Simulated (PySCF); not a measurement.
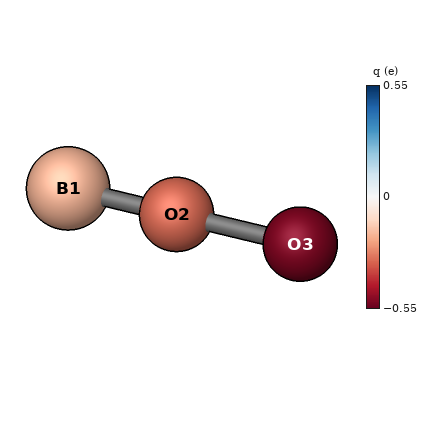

Atoms are coloured by their atomic polar tensor charges. Charge −1, singlet. The computed structure is the end point of a B3LYP/def2-TZVPP optimisation. Level of theory: RKS-based B3LYP, B def2-TZVPP, O def2-TZVPP; non-relativistic; density fitting (PySCF 2.14.0).

Give the atomic polar tensor charges atom by atom.

| atom | value (e) |
| --- | --- |
| B1 | −0.18 |
| O2 | −0.31 |
| O3 | −0.51 |

Time and hardware: the PySCF run behind this (3 atoms in its input) needed 18 s on 2 threads of Arm Neoverse N1. The host was shared, so the time is rough.
